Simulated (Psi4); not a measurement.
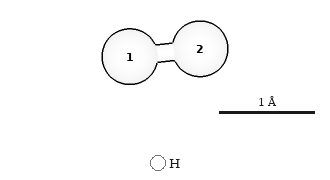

**Figure 1.** The starting structure (ball-and-stick view, seen at an oblique angle; atoms are numbered from 1 in the order of the input). Bond lengths as drawn: H–H 0.75 Å.

## H2: geometry relaxation (part 1 of 2)

The run: geometry relaxation of H2, SMILES [H][H]. Method and program: MP2/6-311+G**, RHF (Psi4 1.11).

The geometry comes from this level: PBE0-D4/def2-TZVP.

## Input file (job.dat)
```
memory 1.6 GB

molecule system {
  0 1
  H      0.60338955    -0.18746083     0.31274967
  H     -0.60338955     0.18746083    -0.31274967
  units au
  symmetry c1
}

set {
  basis 6-311+G**
  puream true
  scf_type df
  num_frozen_docc 0
  g_convergence gau_tight
  geom_maxiter 50
}

e_tot, wfn = optimize("mp2", return_wfn=True)
```

Machine: 1 thread of AMD EPYC (Zen 3), 64 GiB of memory available, shared host.

Run as:
```bash
psi4 job.dat job.out -n 1
```

## Output
```
Psi4 1.11 release

gradient() will perform analytic gradient computation.

   => Loading Basis Set <=

    Name: 6-311+G**
    Role: ORBITAL
    Keyword: BASIS

         ---------------------------------------------------------
                                   SCF
                              RHF Reference
                        1 Threads,   1525 MiB Core
         ---------------------------------------------------------

  ==> Geometry <==

    Molecular point group: c1
    Full point group: D_inf_h

    Geometry (in Bohr), charge = 0, multiplicity = 1:

       Center              X                  Y                   Z               Mass
    ------------   -----------------  -----------------  -----------------  -----------------
         H            0.705005580062     0.000000000000     0.000000000000     1.007825032230
         H           -0.705005580062     0.000000000000     0.000000000000     1.007825032230

  Running in c1 symmetry.

  Rotational constants: A = ************  B =     60.08886  C =     60.08886 [cm^-1]
  Rotational constants: A = ************  B = 1801418.78914  C = 1801418.78914 [MHz]
  Nuclear repulsion =    0.709214244738328

  Charge       = 0
  Multiplicity = 1
  Electrons    = 2
  Nalpha       = 1
  Nbeta        = 1

  ==> Algorithm <==

  SCF Algorithm Type is DF.
  DIIS enabled.
  MOM disabled.
  Fractional occupation disabled.
  Guess Type is SAD.
  Energy threshold   = 1.00e-10
  Density threshold  = 1.00e-10
  Integral threshold = 1.00e-12

  ==> Primary Basis <==

  Basis Set: 6-311+G**
    Blend: 6-311+G**
    Number of shells: 8
    Number of basis functions: 12
    Number of Cartesian functions: 12
    Spherical Harmonics?: true
    Max angular momentum: 1

   => Loading Basis Set <=

    Name: (6-311+G** AUX)
    Role: JKFIT
    Keyword: DF_BASIS_SCF

  ==> Integral Setup <==

  DFHelper Memory: AOs need 0.000 GiB; user supplied 1.118 GiB.
  SCF_SUBTYPE=INCORE selected. In-core MEM_DF algorithm will be used.
  Using in-core AOs.

  ==> MemDFJK: Density-Fitted J/K Matrices <==

    J tasked:                   Yes
    K tasked:                   Yes
    wK tasked:                   No
    Memory [MiB]:              1144
    Algorithm:                 Core
    Schwarz Cutoff:           1E-12
    Mask sparsity (%):       0.0000
    Fitting Condition:        1E-10

   => Auxiliary Basis Set <=

  Basis Set: (6-311+G** AUX)
    Blend: HEAVY-AUG-CC-PVTZ-JKFIT
    Number of shells: 20
    Number of basis functions: 60
    Number of Cartesian functions: 70
    Spherical Harmonics?: true
    Max angular momentum: 3

  Minimum eigenvalue in the overlap matrix is 1.6802955959E-02.
  Reciprocal condition number of the overlap matrix is 4.1705902554E-03.
    Using symmetric orthogonalization.

  ==> Pre-Iterations <==

  SCF Guess: Superposition of Atomic Densities via on-the-fly atomic UHF (no occupation information).

   -------------------------
    Irrep   Nso     Nmo
   -------------------------
     A         12      12
   -------------------------
    Total      12      12
   -------------------------

  ==> Iterations <==

                           Total Energy        Delta E     RMS |[F,P]|

   @DF-RHF iter SAD:    -0.84307271137058   -8.43073e-01   0.00000e+00
   @DF-RHF iter   1:    -1.12948739266921   -2.86415e-01   3.92778e-03 ADIIS/DIIS
   @DF-RHF iter   2:    -1.13228769111195   -2.80030e-03   7.83164e-04 ADIIS/DIIS
   @DF-RHF iter   3:    -1.13241096804671   -1.23277e-04   6.60407e-05 DIIS
   @DF-RHF iter   4:    -1.13241153428518   -5.66238e-07   1.18264e-06 DIIS
   @DF-RHF iter   5:    -1.13241153446040   -1.75224e-10   1.20455e-07 DIIS
   @DF-RHF iter   6:    -1.13241153446289   -2.48601e-12   5.51092e-10 DIIS
   @DF-RHF iter   7:    -1.13241153446289   -1.77636e-15   5.13423e-13 DIIS
  Energy and wave function converged.

  ==> Post-Iterations <==

    Orbital Energies [Eh]
    ---------------------

    Doubly Occupied:

       1A     -0.592831

    Virtual:

       2A      0.165534     3A      0.307287     4A      0.642346
       5A      1.331836     6A      1.331836     7A      1.814898
       8A      2.094286     9A      2.094286    10A      2.215354
      11A      2.710319    12A      3.651540

    Final Occupation by Irrep:
              A
    DOCC [     1 ]
    NA   [     1 ]
    NB   [     1 ]

  @DF-RHF Final Energy:    -1.13241153446289

   => Energetics <=

    Nuclear Repulsion Energy =              0.7092142447383283
    One-Electron Energy =                  -2.4975896273376978
    Two-Electron Energy =                   0.6559638481364806
    Total Energy =                         -1.1324115344628889

Computation Completed

Properties will be evaluated at   0.000000,   0.000000,   0.000000 [a0]

Properties computed using the SCF density matrix

 Multipole Moments:

 ------------------------------------------------------------------------------------
     Multipole            Electronic (a.u.)      Nuclear  (a.u.)        Total (a.u.)
 ------------------------------------------------------------------------------------

 L = 1.  Multiply by 2.5417464519 to convert [e a0] to [Debye]
 Dipole X            :          0.0000000            0.0000000            0.0000000
 Dipole Y            :          0.0000000            0.0000000            0.0000000
 Dipole Z            :          0.0000000            0.0000000            0.0000000
 Magnitude           :                                                    0.0000000

 ------------------------------------------------------------------------------------

	total time  =          0 seconds =       0.00 minutes

  //>>>>>>>>>>>>>>>>>>>>>>>>>>>>>>>>>>>//
  //               DFMP2               //
  //<<<<<<<<<<<<<<<<<<<<<<<<<<<<<<<<<<<//

   => Loading Basis Set <=

    Name: (6-311+G** AUX)
    Role: RIFIT
    Keyword: DF_BASIS_MP2

	 --------------------------------------------------------
	                          DF-MP2
	      2nd-Order Density-Fitted Moller-Plesset Theory
	              RMP2 Wavefunction,   1 Threads

	 --------------------------------------------------------

   => Auxiliary Basis Set <=

  Basis Set: (6-311+G** AUX)
    Blend: HEAVY-AUG-CC-PVTZ-RI
    Number of shells: 20
    Number of basis functions: 60
    Number of Cartesian functions: 70
    Spherical Harmonics?: true
    Max angular momentum: 3

	 --------------------------------------------------------
	                 NBF =    12, NAUX =    60
	 --------------------------------------------------------
	   CLASS    FOCC     OCC    AOCC    AVIR     VIR    FVIR
	   PAIRS       0       1       1      11      11       0
	 --------------------------------------------------------

  DFHelper Memory: AOs need 0.000 GiB; user supplied 1.118 GiB.
  SCF_SUBTYPE=INCORE selected. In-core MEM_DF algorithm will be used.
  Using in-core AOs.

         ------------------------------------------------------------
                                     CPHF
         ------------------------------------------------------------

  ==> Geometry <==

    Molecular point group: c1
    Full point group: D_inf_h

    Geometry (in Bohr), charge = 0, multiplicity = 1:

       Center              X                  Y                   Z               Mass
    ------------   -----------------  -----------------  -----------------  -----------------
         H            0.705005580062     0.000000000000     0.000000000000     1.007825032230
         H           -0.705005580062     0.000000000000     0.000000000000     1.007825032230

  Nuclear repulsion =    0.709214244738328
  Reference energy  =   -1.132411534462889

  ==> Basis Set <==

  Basis Set: 6-311+G**
    Blend: 6-311+G**
    Number of shells: 8
    Number of basis functions: 12
    Number of Cartesian functions: 12
    Spherical Harmonics?: true
    Max angular momentum: 1

   Number of roots    =         1
   Preconditioning    =    JACOBI
   Convergence cutoff =     1E-06
   Maximum iterations =       100

   => Auxiliary Basis Set <=

  Basis Set: (6-311+G** AUX)
    Blend: HEAVY-AUG-CC-PVTZ-JKFIT
    Number of shells: 20
    Number of basis functions: 60
    Number of Cartesian functions: 70
    Spherical Harmonics?: true
    Max angular momentum: 3

  ==> CPHF Iterations <==

  => Iterations <=

             Iter  Converged  Remaining    Residual
  CGR           1          0          1   1.000E-02
  CGR           2          0          1   2.350E-04
  CGR           3          1          0   2.928E-17

    CGRSolver converged.

  ==> DFCorrGrad: Density-Fitted Correlated Gradients <==

    Integrals threads:           1
    Memory [GiB]:            1.118
    Schwarz Cutoff:          0E+00
    Fitting Condition:       1E-10

   => Auxiliary Basis Set <=

  Basis Set: (6-311+G** AUX)
    Blend: HEAVY-AUG-CC-PVTZ-JKFIT
    Number of shells: 20
    Number of basis functions: 60
    Number of Cartesian functions: 70
    Spherical Harmonics?: true
    Max angular momentum: 3

	-----------------------------------------------------------
	 ==================> DF-MP2 Energies <====================
	-----------------------------------------------------------
	 Reference Energy          =      -1.1324115344628889 [Eh]
	 Singles Energy            =      -0.0000000000000000 [Eh]
	 Same-Spin Energy          =      -0.0000000000000000 [Eh]
	 Opposite-Spin Energy      =      -0.0278162885654053 [Eh]
	 Correlation Energy        =      -0.0278162885654053 [Eh]
	 Total Energy              =      -1.1602278230282943 [Eh]
	-----------------------------------------------------------
	 ================> DF-SCS-MP2 Energies <==================
	-----------------------------------------------------------
	 SCS Same-Spin Scale       =       0.3333333333333333 [-]
	 SCS Opposite-Spin Scale   =       1.2000000000000000 [-]
	 SCS Same-Spin Energy      =      -0.0000000000000000 [Eh]
	 SCS Opposite-Spin Energy  =      -0.0333795462784864 [Eh]
	 SCS Correlation Energy    =      -0.0333795462784864 [Eh]
	 SCS Total Energy          =      -1.1657910807413754 [Eh]
	-----------------------------------------------------------

  -Total Gradient:
     Atom            X                  Y                   Z
    ------   -----------------  -----------------  -----------------
       1        0.005633184748     0.000000000000     0.000000000000
       2       -0.005633184748    -0.000000000000    -0.000000000000

	total time  =          0 seconds =       0.00 minutes

    			-----------------------------------------

    			 OPTKING 3.0: for geometry optimizations

    			        with contributions from

    			-----------------------------------------

	                            ===> Fragment 1 <==

	 Z (Atomic Numbers)          Masses                          Geom
	       1.000000             1.007825          0.70500558  0.00000000  0.00000000
	       1.000000             1.007825         -0.70500558  0.00000000  0.00000000

	 - Coordinate -           - BOHR/RAD -       - ANG/DEG -
	 R(1,2)           =         1.410011           0.746146

	        --- Internal Coordinate Step in ANG or DEG, aJ/ANG or AJ/DEG ---
	-------------------------------------------------------------------------------
	           Coordinate      Previous         Force          Change          New
	           ----------      --------        ------          ------        ------
	               R(1,2)       0.74615       -0.04641       -0.00778       0.73837
	-------------------------------------------------------------------------------

	                                 ==> Convergence Check <==

	Measures of convergence in internal coordinates in au.

	Criteria marked as inactive (o), active & met (*), and active & unmet ( ).

	----------------------------------------------------------------------------------------------~
	   Step    Total Energy     Delta E     Max Force     RMS Force      Max Disp      RMS Disp   ~
	----------------------------------------------------------------------------------------------~
	  Convergence Criteria              o    1.50e-05 *    1.00e-05 *    6.00e-05 *    4.00e-05 *~
	----------------------------------------------------------------------------------------------~
	     1      -1.16022782   -1.16e+00 o    5.63e-03      5.63e-03      1.47e-02      1.47e-02    ~
	----------------------------------------------------------------------------------------------

Next Geometry in Ang
	Fragment 1 (Ang)

	    H   0.3691842483   0.0000000000   0.0000000000
	    H  -0.3691842483   0.0000000000   0.0000000000

    Structure for next step:
    Molecular point group: c1
    Full point group: D_inf_h

    Geometry (in Bohr), charge = 0, multiplicity = 1:

    H            0.697657119038     0.000000000000     0.000000000000
    H           -0.697657119038     0.000000000000     0.000000000000

gradient() will perform analytic gradient computation.

  ==> Geometry <==

    Molecular point group: c1
    Full point group: D_inf_h

    Geometry (in Bohr), charge = 0, multiplicity = 1:

       Center              X                  Y                   Z               Mass
    ------------   -----------------  -----------------  -----------------  -----------------
         H            0.697657119038     0.000000000000     0.000000000000     1.007825032230
         H           -0.697657119038     0.000000000000     0.000000000000     1.007825032230

  Running in c1 symmetry.

  Rotational constants: A = ************  B =     61.36137  C =     61.36137 [cm^-1]
  Rotational constants: A = ************  B = 1839567.53551  C = 1839567.53551 [MHz]
  Nuclear repulsion =    0.716684437607085

  Charge       = 0
  Multiplicity = 1
  Electrons    = 2
  Nalpha       = 1
  Nbeta        = 1

  ==> Algorithm <==

  SCF Algorithm Type is DF.
  DIIS enabled.
  MOM disabled.
  Fractional occupation disabled.
  Guess Type is READ.
  Energy threshold   = 1.00e-10
  Density threshold  = 1.00e-10
  Integral threshold = 1.00e-12

   => Loading Basis Set <=

    Name: 6-311+G**
    Role: ORBITAL
    Keyword: BASIS
```

Timing: the Psi4 run behind this (2 atoms in its input) took 4.2 s on one thread of AMD EPYC 7R43 (Zen 3). The machine was shared with other jobs, which can slow a run.
